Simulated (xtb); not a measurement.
# Geometry relaxation of C₃HO (part 1 of 2)

The run: geometry relaxation of C₃HO, multiplicity 2, SMILES C#C[C]=O. Method and program: GFN2-xTB (xtb 6.7.1).

The geometry comes from this level: GFN2-xTB.

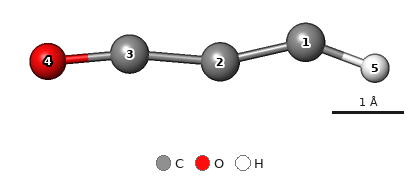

Figure 1. The structure as given in the input (ball-and-stick view, seen on its broad side; atoms are numbered from 1 in the order of the input). Bond lengths as drawn: C–C 1.25 to 1.30 Å, C–H 1.06 Å and C–O 1.17 Å.

Input (coord)
```
$coord
     -0.289865090256      2.436480584264     -0.225954552722  c
      0.104161703989      0.107752183626     -0.082240880944  c
     -0.178994858525     -2.286133973789      0.386430095225  c
     -0.070486784449     -4.477630463256      0.681038398054  o
      0.435185029240      4.219531669154     -0.759291956875  h
$end
```

File .CHRG
```
0
```

File .UHF
```
1
```

Launch command:
```bash
xtb coord -o vtight --gfn 2 --parallel 1 > out.txt
```

Log
```
* xtb version 6.7.1
   ID    Z sym.   atoms
    1    6 c      1-3
    2    8 o      4
    3    1 h      5

           -------------------------------------------------
          |                Calculation Setup                |
           -------------------------------------------------

          program call               : xtb coord -o vtight --gfn 2 --parallel 1
          coordinate file            : coord
          omp threads                :                     1

           -------------------------------------------------
          |                 G F N 2 - x T B                 |
           -------------------------------------------------

      * Hamiltonian:
        H0-scaling (s, p, d)           1.850000    2.230000    2.230000
        zeta-weighting                 0.500000
      * Dispersion:
        s8                             2.700000
        a1                             0.520000
        a2                             5.000000
        s9                             5.000000
      * Repulsion:
        kExp                           1.500000    1.000000
        rExp                           1.000000
      * Coulomb:
        alpha                          2.000000
        third order                    shell-resolved
        anisotropic                    true
        a3                             3.000000
        a5                             4.000000
        cn-shift                       1.200000
        cn-exp                         4.000000
        max-rad                        5.000000

          ...................................................
          :                      SETUP                      :
          :.................................................:
          :  # basis functions                  17          :
          :  # atomic orbitals                  17          :
          :  # shells                            9          :
          :  # electrons                        19          :
          :  max. iterations                   250          :
          :  Hamiltonian                  GFN2-xTB          :
          :  restarted?                      false          :
          :  GBSA solvation                  false          :
          :  PC potential                    false          :
          :  electronic temp.          300.0000000     K    :
          :  accuracy                    1.0000000          :
          :  -> integral cutoff          0.2500000E+02      :
          :  -> integral neglect         0.1000000E-07      :
          :  -> SCF convergence          0.1000000E-05 Eh   :
          :  -> wf. convergence          0.1000000E-03 e    :
          :  Broyden damping             0.4000000          :
          :  net charge                          0          :
          :  unpaired electrons                  1          :
          ...................................................

 iter      E             dE          RMSdq      gap      omega  full diag
   1    -11.0301278 -0.110301E+02  0.963E+00    0.33       0.0  T
   2    -11.0330001 -0.287234E-02  0.614E+00    0.24       1.0  T
   3    -10.9004665  0.132534E+00  0.468E+00    0.29       1.0  T
   4    -11.0427139 -0.142247E+00  0.152E+00    0.24       1.0  T
   5    -11.0530216 -0.103078E-01  0.181E-01    0.23       1.0  T
   6    -11.0529950  0.266722E-04  0.128E-01    0.23       1.0  T
   7    -11.0530538 -0.587998E-04  0.416E-02    0.23       1.1  T
   8    -11.0530575 -0.368588E-05  0.143E-02    0.23       3.1  T
   9    -11.0530579 -0.411135E-06  0.192E-03    0.23      23.3  T
  10    -11.0530579 -0.163859E-07  0.336E-04    0.23     133.1  T
  11    -11.0530579 -0.942855E-10  0.425E-05    0.23    1052.4  T

   *** convergence criteria satisfied after 11 iterations ***

         #    Occupation            Energy/Eh            Energy/eV
      -------------------------------------------------------------
         1        2.0000           -0.7528072             -20.4849
       ...           ...                  ...                  ...
         4        2.0000           -0.5788130             -15.7503
         5        2.0000           -0.5771327             -15.7046
         6        2.0000           -0.5690324             -15.4842
         7        2.0000           -0.5148807             -14.0106
         8        2.0000           -0.4566247             -12.4254
         9        2.0000           -0.4559809             -12.4079
        10        0.9881           -0.3178366              -8.6488 (HOMO)
        11        0.0119           -0.3094411              -8.4203 (LUMO)
        12                         -0.1370200              -3.7285
        13                         -0.1164622              -3.1691
        14                          0.0855932               2.3291
        15                          0.3193398               8.6897
       ...                                ...                  ...
        17                          1.3336603              36.2907
      -------------------------------------------------------------
                  HL-Gap            0.0083954 Eh            0.2285 eV
             Fermi-level           -0.3502738 Eh           -9.5314 eV

 SCC (total)                   0 d,  0 h,  0 min,  0.006 sec
 SCC setup                      ...        0 min,  0.000 sec (  2.233%)
 Dispersion                     ...        0 min,  0.000 sec (  0.948%)
 classical contributions        ...        0 min,  0.000 sec (  0.348%)
 integral evaluation            ...        0 min,  0.001 sec ( 12.627%)
 iterations                     ...        0 min,  0.004 sec ( 57.897%)
 molecular gradient             ...        0 min,  0.001 sec ( 21.804%)
 printout                       ...        0 min,  0.000 sec (  3.648%)

         :::::::::::::::::::::::::::::::::::::::::::::::::::::
         ::                     SUMMARY                     ::
         :::::::::::::::::::::::::::::::::::::::::::::::::::::
         :: total energy             -10.841792644148 Eh    ::
         :: gradient norm              0.000870490968 Eh/a0 ::
         :: HOMO-LUMO gap              0.228451646971 eV    ::
         ::.................................................::
         :: SCC energy               -11.053058300986 Eh    ::
         :: -> isotropic ES            0.012841516436 Eh    ::
         :: -> anisotropic ES          0.000283698265 Eh    ::
         :: -> anisotropic XC          0.010043041420 Eh    ::
         :: -> dispersion             -0.001881808981 Eh    ::
         :: repulsion energy           0.211265656838 Eh    ::
         :: add. restraining           0.000000000000 Eh    ::
         :: total charge               0.000000000000 e     ::
         :::::::::::::::::::::::::::::::::::::::::::::::::::::

      -----------------------------------------------------------
     |                   =====================                   |
     |                        A N C O P T                        |
     |                   =====================                   |
     |               Approximate Normal Coordinate               |
     |                Rational Function Optimizer                |
      -----------------------------------------------------------
      -----------------------------------------------------------
     |                   =====================                   |
     |                        A N C O P T                        |
     |                   =====================                   |
     |               Approximate Normal Coordinate               |
     |                Rational Function Optimizer                |
      -----------------------------------------------------------

          ...................................................
          :                      SETUP                      :
          :.................................................:
          :   optimization level         verytight          :
          :   max. optcycles                   200          :
          :   ANC micro-cycles                  20          :
          :   degrees of freedom                 9          :
          :.................................................:
          :   RF solver                   davidson          :
          :   write xtbopt.log                true          :
          :   linear?                        false          :
          :   energy convergence         0.1000000E-06 Eh   :
          :   grad. convergence          0.2000000E-03 Eh/α :
          :   maxmium RF displ.          1.0000000          :
          :   Hlow (freq-cutoff)         0.1000000E-01      :
          :   Hmax (freq-cutoff)         5.0000000          :
          :   S6 in model hess.         20.0000000          :
          ...................................................

generating ANC from exact Hessian ...
Using Lindh-Hessian (1995)
 Shifting diagonal of input Hessian by    9.2741567462196143E-003
 Lowest  eigenvalues of input Hessian
    0.000000    0.000000    0.000000    0.000000    0.000000    0.000000
    0.010000    0.010727    0.095879    0.258186    0.489919    0.936574
    1.148193    2.007236    2.891774
 Highest eigenvalues
    0.258186    0.489919    0.936574    1.148193    2.007236    2.891774

........................................................................
.............................. CYCLE    1 ..............................
........................................................................

 iter      E             dE          RMSdq      gap      omega  full diag
   1    -11.0530579 -0.110531E+02  0.195E-05    0.23       0.0  T
   2    -11.0530579  0.104095E-11  0.206E-05    0.23    2170.9  T
   3    -11.0530579 -0.193801E-11  0.105E-05    0.23    4277.4  T
     SCC iter.                  ...        0 min,  0.001 sec
     gradient                   ...        0 min,  0.001 sec
 * total energy  :   -10.8417926 Eh     change       -0.6798118E-11 Eh
   gradient norm :     0.0008700 Eh/α   predicted     0.0000000E+00 (-100.00%)
   displ. norm   :     0.0742249 α      lambda       -0.2641200E-04
   maximum displ.:     0.0571250 α      in ANC's #2, #1, #3, ...

........................................................................
.............................. CYCLE    2 ..............................
........................................................................

 iter      E             dE          RMSdq      gap      omega  full diag
   1    -11.0527108 -0.110527E+02  0.305E-01    0.23       0.0  T
   2    -11.0527111 -0.325413E-06  0.175E-01    0.23       1.0  T
   3    -11.0526805  0.305699E-04  0.673E-02    0.23       1.0  T
   4    -11.0527120 -0.315152E-04  0.191E-02    0.23       2.3  T
   5    -11.0527128 -0.736492E-06  0.772E-03    0.23       5.8  T
   6    -11.0527129 -0.140181E-06  0.534E-04    0.23      83.8  T
   7    -11.0527129 -0.527249E-09  0.284E-04    0.23     157.7  T
     SCC iter.                  ...        0 min,  0.001 sec
     gradient                   ...        0 min,  0.001 sec
 * total energy  :   -10.8417724 Eh     change        0.2025367E-04 Eh
   gradient norm :     0.0027875 Eh/α   predicted    -0.1323951E-04 (-165.37%)
   displ. norm   :     0.0389762 α      lambda       -0.6051078E-04
   maximum displ.:     0.0328957 α      in ANC's #1, #2, #3, ...

........................................................................
.............................. CYCLE    3 ..............................
........................................................................

 iter      E             dE          RMSdq      gap      omega  full diag
   1    -11.0527771 -0.110528E+02  0.136E-01    0.23       0.0  T
   2    -11.0527772 -0.830345E-07  0.815E-02    0.23       1.0  T
   3    -11.0527700  0.718679E-05  0.324E-02    0.23       1.4  T
   4    -11.0527775 -0.752129E-05  0.534E-03    0.23       8.4  T
   5    -11.0527776 -0.718385E-07  0.273E-03    0.23      16.4  T
   6    -11.0527776 -0.427739E-08  0.455E-04    0.23      98.3  T
   7    -11.0527776 -0.123713E-09  0.264E-04    0.23     169.7  T
     SCC iter.                  ...        0 min,  0.002 sec
     gradient                   ...        0 min,  0.001 sec
 * total energy  :   -10.8417563 Eh     change        0.1606170E-04 Eh
   gradient norm :     0.0024974 Eh/α   predicted    -0.3030094E-04 (-288.65%)
   displ. norm   :     0.0711470 α      lambda       -0.1029368E-03
   maximum displ.:     0.0665595 α      in ANC's #1, #2, #3, ...

........................................................................
.............................. CYCLE    4 ..............................
........................................................................

 iter      E             dE          RMSdq      gap      omega  full diag
   1    -11.0535048 -0.110535E+02  0.292E-01    0.23       0.0  T
   2    -11.0535052 -0.362633E-06  0.168E-01    0.23       1.0  T
   3    -11.0534895  0.156208E-04  0.492E-02    0.23       1.0  T
   4    -11.0535055 -0.159927E-04  0.167E-02    0.23       2.7  T
   5    -11.0535061 -0.557880E-06  0.455E-03    0.23       9.8  T
   6    -11.0535062 -0.861720E-07  0.589E-04    0.23      75.9  T
   7    -11.0535062 -0.186562E-09  0.338E-04    0.23     132.3  T
     SCC iter.                  ...        0 min,  0.002 sec
     gradient                   ...        0 min,  0.002 sec
 * total energy  :   -10.8417999 Eh     change       -0.4354595E-04 Eh
   gradient norm :     0.0010980 Eh/α   predicted    -0.5173023E-04 (  18.79%)
   displ. norm   :     0.0216116 α      lambda       -0.4243972E-05
   maximum displ.:     0.0162203 α      in ANC's #1, #2, #3, ...

........................................................................
.............................. CYCLE    5 ..............................
........................................................................

 iter      E             dE          RMSdq      gap      omega  full diag
   1    -11.0529622 -0.110530E+02  0.904E-02    0.23       0.0  T
   2    -11.0529621  0.151033E-06  0.523E-02    0.23       1.0  T
   3    -11.0529532  0.889930E-05  0.357E-02    0.23       1.3  T
   4    -11.0529625 -0.936376E-05  0.551E-03    0.23       8.1  T
   5    -11.0529626 -0.476022E-07  0.269E-03    0.23      16.6  T
   6    -11.0529626 -0.109656E-07  0.195E-04    0.23     229.8  T
   7    -11.0529626 -0.124912E-09  0.836E-05    0.23     535.0  T
     SCC iter.                  ...        0 min,  0.001 sec
     gradient                   ...        0 min,  0.001 sec
 * total energy  :   -10.8418016 Eh     change       -0.1711801E-05 Eh
   gradient norm :     0.0005358 Eh/α   predicted    -0.2122991E-05 (  24.02%)
   displ. norm   :     0.0071085 α      lambda       -0.8594191E-06
   maximum displ.:     0.0049832 α      in ANC's #2, #1, #3, ...

........................................................................
.............................. CYCLE    6 ..............................
........................................................................
```

The xtb run behind this (5 atoms in its input) took 0.12 s on one thread of Intel Xeon at 2.5 GHz (Skylake/Cascade Lake). The host was shared, so the time is rough.
